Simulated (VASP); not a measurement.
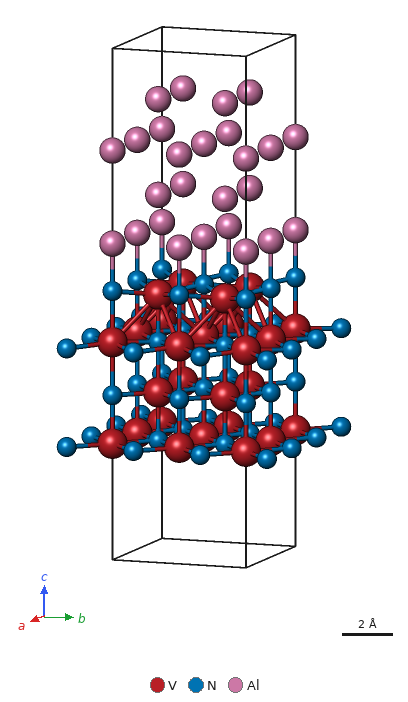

**Figure 1.** The structure as given in the input (ball-and-stick view of the 2 × 2 repeat of the cell, with the vacuum cut short, seen slightly off an axis; bonded neighbours outside the cell are drawn too).

Workfunction calculation of AlVN (part 1 of 2)

System: AlVN (interface cell, 12 atoms in the cell).
Method: Kohn-Sham DFT of a periodic cell, PBE with D3(BJ), VASP PAW PBE potentials, recommended, no spin polarisation (VASP 6.6.1).

It belongs to a series of runs on one base structure; here: ladder = pbe-d3bj.

**OSZICAR**
```
N       E                     dE             d eps       ncg     rms          rms(c)
DAV:   1     0.103681343653E+04    0.10368E+04   -0.47625E+04  2484   0.161E+03
DAV:   2     0.598550902263E+01   -0.10308E+04   -0.10086E+04  2288   0.482E+02
DAV:   3    -0.109196270058E+03   -0.11518E+03   -0.11336E+03  2892   0.146E+02
DAV:   4    -0.114219339024E+03   -0.50231E+01   -0.49311E+01  2648   0.300E+01
DAV:   5    -0.114384388401E+03   -0.16505E+00   -0.16442E+00  2760   0.509E+00    0.596E+01
RMM:   6    -0.299749241764E+03   -0.18536E+03   -0.34432E+02  3327   0.102E+02    0.377E+01
RMM:   7    -0.244793035715E+03    0.54956E+02   -0.20130E+02  3257   0.614E+01    0.309E+01
RMM:   8    -0.208594851622E+03    0.36198E+02   -0.12391E+02  3010   0.442E+01    0.370E+01
RMM:   9    -0.122024642455E+03    0.86570E+02   -0.51163E+01  2635   0.272E+01    0.267E+01
RMM:  10    -0.111989993238E+03    0.10035E+02   -0.42886E+01  2796   0.149E+01    0.233E+01
RMM:  11    -0.104947027849E+03    0.70430E+01   -0.21830E+01  2712   0.202E+01    0.209E+01
RMM:  12    -0.997483235087E+02    0.51987E+01   -0.26815E+01  2948   0.159E+01    0.157E+01
RMM:  13    -0.934288867759E+02    0.63194E+01   -0.11241E+01  2801   0.862E+00    0.147E+01
RMM:  14    -0.935415768316E+02   -0.11269E+00   -0.32913E+00  2999   0.359E+00    0.147E+01
RMM:  15    -0.937249480402E+02   -0.18337E+00   -0.10072E+00  3090   0.183E+00    0.150E+01
RMM:  16    -0.938027743529E+02   -0.77826E-01   -0.43776E-01  3090   0.910E-01    0.152E+01
RMM:  17    -0.967602730496E+02   -0.29575E+01   -0.32304E+00  3470   0.543E+00    0.173E+01
RMM:  18    -0.939367750045E+02    0.28235E+01   -0.25479E+00  3508   0.587E+00    0.160E+01
RMM:  19    -0.957238810531E+02   -0.17871E+01   -0.83621E+00  3614   0.766E+00    0.110E+01
RMM:  20    -0.924346109761E+02    0.32893E+01   -0.31954E+00  3547   0.591E+00    0.123E+01
RMM:  21    -0.919042470789E+02    0.53036E+00   -0.56947E-01  3059   0.182E+00    0.107E+01
RMM:  22    -0.921330822348E+02   -0.22884E+00   -0.40128E-01  2918   0.100E+00    0.109E+01
RMM:  23    -0.915786209147E+02    0.55446E+00   -0.94699E-02  3010   0.105E+00    0.896E+00
RMM:  24    -0.910840982802E+02    0.49452E+00   -0.54685E-01  3489   0.218E+00    0.485E+00
RMM:  25    -0.910344291117E+02    0.49669E-01   -0.21618E-01  3073   0.105E+00    0.393E+00
RMM:  26    -0.909803183317E+02    0.54111E-01   -0.13681E-01  2933   0.830E-01    0.328E+00
RMM:  27    -0.910441542107E+02   -0.63836E-01   -0.19013E-01  3273   0.970E-01    0.393E+00
RMM:  28    -0.909890233026E+02    0.55131E-01   -0.24154E-02  2759   0.467E-01    0.336E+00
RMM:  29    -0.910253032137E+02   -0.36280E-01   -0.23802E-02  2971   0.433E-01    0.369E+00
RMM:  30    -0.909033213392E+02    0.12198E+00   -0.51079E-02  3337   0.734E-01    0.147E+00
RMM:  31    -0.909083114472E+02   -0.49901E-02   -0.14576E-02  2891   0.361E-01    0.146E+00
RMM:  32    -0.909032678506E+02    0.50436E-02   -0.19231E-02  3142   0.395E-01    0.118E+00
RMM:  33    -0.909123410033E+02   -0.90732E-02   -0.14853E-02  2839   0.273E-01    0.120E+00
RMM:  34    -0.909046143203E+02    0.77267E-02   -0.61928E-03  2817   0.222E-01    0.970E-01
RMM:  35    -0.908988080301E+02    0.58063E-02   -0.58978E-03  2870   0.169E-01    0.810E-01
RMM:  36    -0.908929424318E+02    0.58656E-02   -0.51137E-03  3108   0.177E-01    0.622E-01
RMM:  37    -0.908917451473E+02    0.11973E-02   -0.25133E-03  2931   0.123E-01    0.546E-01
RMM:  38    -0.908905064554E+02    0.12387E-02   -0.36131E-03  3201   0.174E-01    0.420E-01
RMM:  39    -0.908885959090E+02    0.19105E-02   -0.23618E-03  3218   0.179E-01    0.271E-01
RMM:  40    -0.908879745126E+02    0.62140E-03   -0.19109E-03  2891   0.983E-02    0.174E-01
RMM:  41    -0.908876648215E+02    0.30969E-03   -0.93878E-04  2865   0.779E-02    0.103E-01
RMM:  42    -0.908877974021E+02   -0.13258E-03   -0.11590E-03  2949   0.752E-02    0.108E-01
RMM:  43    -0.908877082197E+02    0.89182E-04   -0.40399E-04  2936   0.607E-02    0.346E-02
RMM:  44    -0.908877196199E+02   -0.11400E-04   -0.22703E-04  2783   0.315E-02    0.285E-02
RMM:  45    -0.908877542185E+02   -0.34599E-04   -0.12288E-04  2579   0.266E-02    0.395E-02
RMM:  46    -0.908877574156E+02   -0.31971E-05   -0.48729E-05  2229   0.140E-02    0.374E-02
RMM:  47    -0.908877539951E+02    0.34205E-05   -0.16950E-05  1935   0.970E-03    0.325E-02
RMM:  48    -0.908877473392E+02    0.66559E-05   -0.10038E-05  1989   0.798E-03    0.247E-02
RMM:  49    -0.908877467177E+02    0.62148E-06   -0.52995E-06  1730   0.456E-03
   1 F= -.95236399E+02 E0= -.95238601E+02  d E =0.660639E-02
```

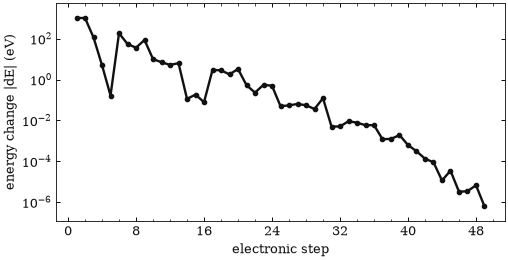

**Figure 2.** Convergence of the self-consistent field: energy change |dE| against the electronic step. It takes 49 electronic steps. The density is held fixed in the first few steps, and dE rises again when its update begins.

**Parts of OUTCAR**
```
SYSTEM = AlVN
   EDIFF = 1E-6
   ENCUT = 520
   GGA = PE
   ISIF = 2
   ISMEAR = 1
   IVDW = 12
   LASPH = .TRUE.
   LREAL = .FALSE.
   NELM = 100
   PREC = Accurate
 IVDW          = 12
 VDW_S6        =  1.00000000  s6, scaling of the dipole-dipole dispersion
 VDW_S8        =  0.78750002  s8, scaling of the dipole-quadrupole dispersion
 VDW_A1        =  0.42890000  a1, scaling of the critical radii
 VDW_A2        =  4.44070005  a2, offset of the critical radii
 VDW_RADIUS    = 50.20216178  two-body interaction cutoff (in Angstroms)
 VDW_CNRADIUS  = 21.16708996  CN, coordination number cutoff (in Angstroms)

 ion  position               nearest neighbor table
   1  0.000  0.000  0.232-   6 1.99   5 2.04   5 2.04   5 2.04   5 2.04   2 2.84   2 2.84   2 2.84
                             2 2.84
   2  0.500  0.500  0.308-   5 1.97   6 2.04   6 2.04   6 2.04   6 2.04   7 2.08   1 2.84   1 2.84
                             1 2.84   1 2.84
   3  0.000  0.000  0.393-   7 2.04   7 2.04   7 2.04   7 2.04   8 2.10   6 2.18   4 2.74   4 2.74
                             4 2.74   4 2.74
   4  0.500  0.500  0.463-   7 1.94   8 2.06   8 2.06   8 2.06   8 2.06   3 2.74   3 2.74   3 2.74
                             3 2.74   9 3.02   9 3.02   9 3.02   9 3.02
   5  0.500  0.500  0.232-   2 1.97   1 2.04   1 2.04   1 2.04   1 2.04
   6  0.000  0.000  0.309-   1 1.99   2 2.04   2 2.04   2 2.04   2 2.04   3 2.18
   7  0.500  0.500  0.388-   4 1.94   3 2.04   3 2.04   3 2.04   3 2.04   2 2.08
   8  0.000  0.000  0.474-   9 1.95   4 2.06   4 2.06   4 2.06   4 2.06   3 2.10
   9  0.000  0.000  0.549-   8 1.95  10 2.76  10 2.76  10 2.76  10 2.76   4 3.02   4 3.02   4 3.02
                             4 3.02
  10  0.500  0.500  0.621-   9 2.76   9 2.76   9 2.76   9 2.76  11 2.83  11 2.83  11 2.83  11 2.83

  11  0.000  0.000  0.697-  10 2.83  10 2.83  10 2.83  10 2.83  12 2.84  12 2.84  12 2.84  12 2.84

  12  0.500  0.500  0.773-  11 2.84  11 2.84  11 2.84  11 2.84

  LATTYP: Found a simple tetragonal cell.
 ALAT       =     2.8857310900
 C/A-ratio  =     8.9710973000

  Lattice vectors:

 A1 = (   2.8857310900,   0.0000000000,   0.0000000000)
 A2 = (   0.0000000000,   2.8857310900,   0.0000000000)
 A3 = (   0.0000000000,   0.0000000000,  25.8881743900)

Analysis of symmetry for initial positions (statically):
=====================================================================
 Subroutine PRICEL returns:
 Original cell was already a primitive cell.

 Routine SETGRP: Setting up the symmetry group for a
 simple tetragonal supercell.

 Subroutine GETGRP returns: Found  8 space group operations
 (whereof  8 operations were pure point group operations)
 out of a pool of 16 trial point group operations.

The static configuration has the point symmetry C_4v.

Analysis of symmetry for dynamics (positions and initial velocities):
=====================================================================
 Subroutine PRICEL returns:
 Original cell was already a primitive cell.

 Routine SETGRP: Setting up the symmetry group for a
 simple tetragonal supercell.

 Subroutine GETGRP returns: Found  8 space group operations
 (whereof  8 operations were pure point group operations)
 out of a pool of 16 trial point group operations.

The dynamic configuration has the point symmetry C_4v.

Analysis of constrained symmetry for selective dynamics:
=====================================================================
 Subroutine PRICEL returns:
 Original cell was already a primitive cell.

 Routine SETGRP: Setting up the symmetry group for a
 simple tetragonal supercell.

 Subroutine GETGRP returns: Found  8 space group operations
 (whereof  8 operations were pure point group operations)
 out of a pool of 16 trial point group operations.

The constrained configuration has the point symmetry C_4v.

 Subroutine INISYM returns: Found  8 space group operations
 (whereof  8 operations are pure point group operations),
 and found     1 'primitive' translations

----------------------------------------------------------------------------------------

                                     Primitive cell

  volume of cell :     215.5823

  direct lattice vectors                    reciprocal lattice vectors
     2.885731090  0.000000000  0.000000000     0.346532636  0.000000000  0.000000000
     0.000000000  2.885731090  0.000000000     0.000000000  0.346532636  0.000000000
     0.000000000  0.000000000 25.888174390     0.000000000  0.000000000  0.038627676

  length of vectors
     2.885731090  2.885731090 25.888174390     0.346532636  0.346532636  0.038627676

  position of ions in fractional coordinates (direct lattice)
     0.000000000  0.000000000  0.231766050
     0.500000000  0.500000000  0.307961034
     0.000000000  0.000000000  0.392636622
     0.500000000  0.500000000  0.463104436
     0.500000000  0.500000000  0.231766050
     0.000000000  0.000000000  0.308526885
     0.500000000  0.500000000  0.388132797
     0.000000000  0.000000000  0.473893333
     0.000000000  0.000000000  0.549077198
     0.500000000  0.500000000  0.621099708
     0.000000000  0.000000000  0.696725727
     0.500000000  0.500000000  0.772867457

  ion indices of the primitive-cell ions
   primitive index   ion index
                 1           1
                 2           2
                 3           3
                 4           4
                 5           5
                 6           6
                 7           7
                 8           8
                 9           9
                10          10
                11          11
                12          12

----------------------------------------------------------------------------------------

 KPOINTS: k-points

Automatic generation of k-mesh.
 Grid dimensions read from file:
 generate k-points for:   11   11    1

 Generating k-lattice:

  Cartesian coordinates                     Fractional coordinates (reciprocal lattice)
     0.031502967  0.000000000  0.000000000     0.090909091  0.000000000  0.000000000
     0.000000000  0.031502967  0.000000000     0.000000000  0.090909091  0.000000000
     0.000000000  0.000000000  0.038627676     0.000000000  0.000000000  1.000000000

  Length of vectors
     0.031502967  0.031502967  0.038627676

  Shift w.r.t. Gamma in fractional coordinates (k-lattice)
     0.000000000  0.000000000  0.000000000

 Subroutine IBZKPT returns following result:
 ===========================================

 Found     21 irreducible k-points:

 Following reciprocal coordinates:
            Coordinates               Weight
  0.000000  0.000000  0.000000      1.000000
  0.090909  0.000000  0.000000      4.000000
  0.181818  0.000000  0.000000      4.000000
  0.272727  0.000000  0.000000      4.000000
  0.363636  0.000000  0.000000      4.000000
  0.454545  0.000000  0.000000      4.000000
  0.090909  0.090909  0.000000      4.000000
  0.181818  0.090909  0.000000      8.000000
  0.272727  0.090909  0.000000      8.000000
  0.363636  0.090909  0.000000      8.000000
  0.454545  0.090909  0.000000      8.000000
  0.181818  0.181818  0.000000      4.000000
  0.272727  0.181818  0.000000      8.000000
  0.363636  0.181818  0.000000      8.000000
  0.454545  0.181818  0.000000      8.000000
  0.272727  0.272727  0.000000      4.000000
  0.363636  0.272727  0.000000      8.000000
  0.454545  0.272727  0.000000      8.000000
  0.363636  0.363636  0.000000      4.000000
  0.454545  0.363636  0.000000      8.000000
  0.454545  0.454545  0.000000      4.000000
   k-points           NKPTS =     21   k-points in BZ     NKDIM =     21   number of bands    NBANDS=     50
   number of dos      NEDOS =    301   number of ions     NIONS =     12
   total plane-waves  NPLWV = 112896
   dimension x,y,z NGX =    24 NGY =   24 NGZ =  196
   dimension x,y,z NGXF=    48 NGYF=   48 NGZF=  392
   ions per type =               4   4   4
   NGX,Y,Z   is equivalent  to a cutoff of  13.83, 13.83, 12.59 a.u.
   NGXF,Y,Z  is equivalent  to a cutoff of  27.65, 27.65, 25.17 a.u.
 SYSTEM =  AlVN
   PREC   = accura    normal or accurate (medium, high low for compatibility)
   ISTART =      0    job   : 0-new  1-cont  2-samecut
   ICHARG =      2    charge: 1-file 2-atom 10-const
   ISPIN  =      1    spin polarized calculation?
   LNONCOLLINEAR =      F non collinear calculations
   LSORBIT =      F    spin-orbit coupling
   LASPH  =      T    aspherical Exc in radial PAW
   ENCUT  =  520.0 eV  38.22 Ry    6.18 a.u.   5.37  5.37 48.13*2*pi/ulx,y,z
   NELM   =    100;   NELMIN=  2; NELMDL= -5     # of ELM steps
   EDIFF  = 0.1E-05   stopping-criterion for ELM
   LREAL  =      F    real-space projection
   EDIFFG = 0.1E-04   stopping-criterion for IOM
   NSW    =      0    number of steps for IOM
   IBRION =     -1    ionic relax: 0-MD 1-quasi-New 2-CG
   NFREE  =      0    steps in history (QN), initial steepest desc. (CG)
   ISIF   =      2    stress and relaxation
   ISYM   =      2    0-nonsym 1-usesym 2-fastsym
   POTIM  = 0.5000    time-step for ionic-motion
   TEBEG  =    0.0;   TEEND  =   0.0 temperature during run
   PSTRESS=    0.0 pullay stress
   NELECT =      84.0000    total number of electrons
   NUPDOWN=      -1.0000    fix difference up-down
   EMIN   =  10.00;   EMAX   =-10.00  energy-range for DOS
   EFERMI =   0.00;   METHOD = LEGACY
   ISMEAR =     1;   SIGMA  =   0.10  broadening in eV -4-tet -1-fermi 0-gaus
   EFERMI_NEDOS =   21; number of points for ismear=-14 and -15
   IALGO  =     68    algorithm
   IMIX   =      4    mixing-type and parameters
     AMIX     =   0.40;   BMIX     =  1.00
     AMIX_MAG =   1.60;   BMIX_MAG =  1.00
  volume/ion in A,a.u.               =      17.97       121.24
  Fermi-wavevector in a.u.,A,eV,Ry     =   1.195722  2.259587 19.452944  1.429751
  Thomas-Fermi vector in A             =   2.331680
   LORBIT       =      0    0 simple, 1 ext, 2 COOP (PROOUT), +10 PAW based schemes
   GGA     = PE    functional components
   LHFCALC =     F    Hartree Fock is set to
   AEXX    =    0.0000 exact exchange contribution
   IVDW    =    12    specifies the selected vdW correction
   LEPSILON=     F    determine dielectric tensor
   LRPA    =     F    only Hartree local field effects (RPA)
 non-spin polarized calculation
 RMM-DIIS sequential band-by-band and
 Methfessel and Paxton  Order N= 1 SIGMA  =   0.10
  energy-cutoff  :      520.00
  volume of cell :      215.58
 maximum number of plane-waves:      5869
 NGX is ok and might be reduce to    24
   NGX = 11   NGY = 11   NGZ = 97

 dipolmoment           0.000000      0.000000     -0.001277 electrons x Angstroem

 number of electron      83.9999985 magnetization

 dipolmoment           0.000000      0.000000      0.045013 electrons x Angstroem

 Free energy of the ion-electron system (eV)
  ---------------------------------------------------
  ext. energy  EPLUGINS =         0.00000000
  ---------------------------------------------------
  free energy    TOTEN  =       -90.88774672 eV

  energy without entropy =      -90.89435310  energy(sigma->0) =      -90.88994885

 E-fermi :   4.9824     XC(G=0):  -8.2123     alpha+bet :-10.7806

 val. band max:        4.9505309506   @ k =   0.0909   0.0909   0.0000
 cond. band min:       4.9894854255   @ k =   0.1818   0.0909   0.0000
 fundamental gap:      0.0389544749
 Fermi energy:         4.9824172896
```

Time and hardware: the VASP run behind this needed 2.8 min on 4 MPI ranks of Intel Xeon 6975P-C (Granite Rapids). Command: `mpirun -np 4 vasp_std > vasp.out`. The host was shared with other jobs, which can slow a run.
